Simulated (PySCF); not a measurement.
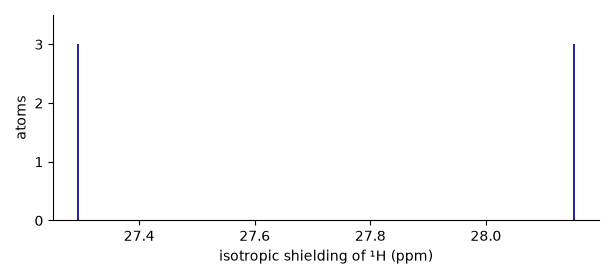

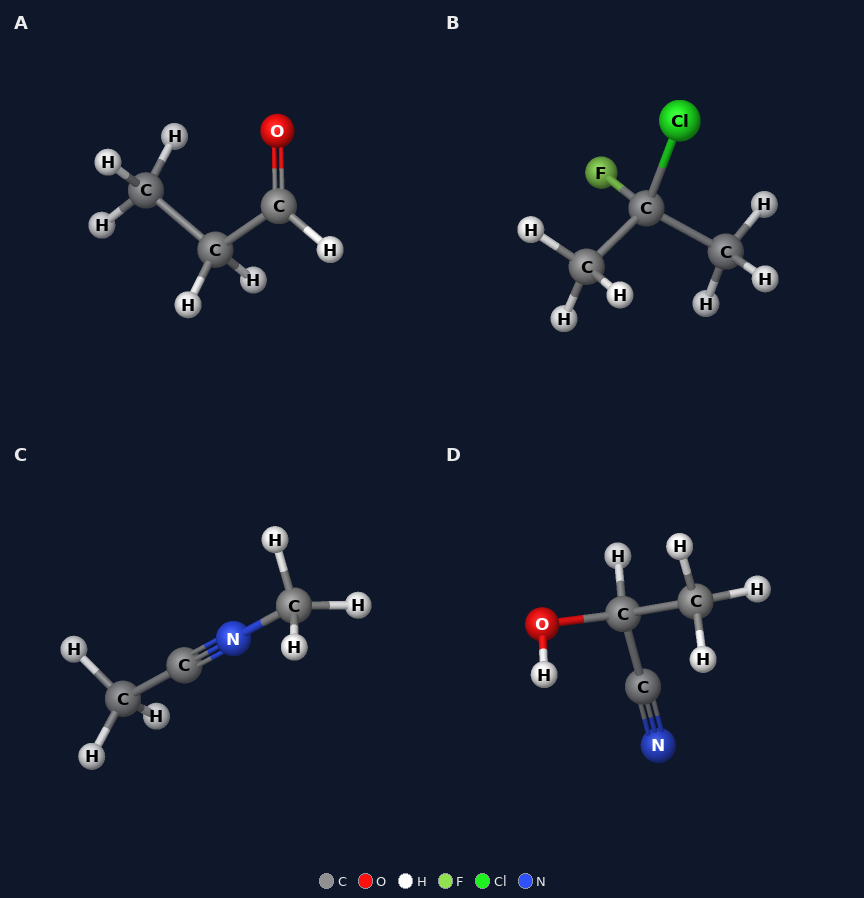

The sticks are computed shieldings of one of the molecules, for one fixed geometry (PBE0-D3(BJ)/def2-SVP) with near-equal lines merged to their mean. Low shielding means a high chemical shift. Method: GIAO PBE0/pcSseg-1 NMR shielding, non-relativistic, IEF-PCM dimethylsulfoxide (PySCF 2.14.0).

Which molecule gives this pattern?

C, `CC#[N+]C`. Its 6 H atoms give lines at 27.29 (3 atoms), 28.15 (3 atoms) ppm.

Run times: 4 timed runs behind this (PBE0/pcSseg-1 NMR shielding; inputs of 10 to 11 atoms) took 8.2 to 13 s of wall time each, on one thread (processor not recorded).
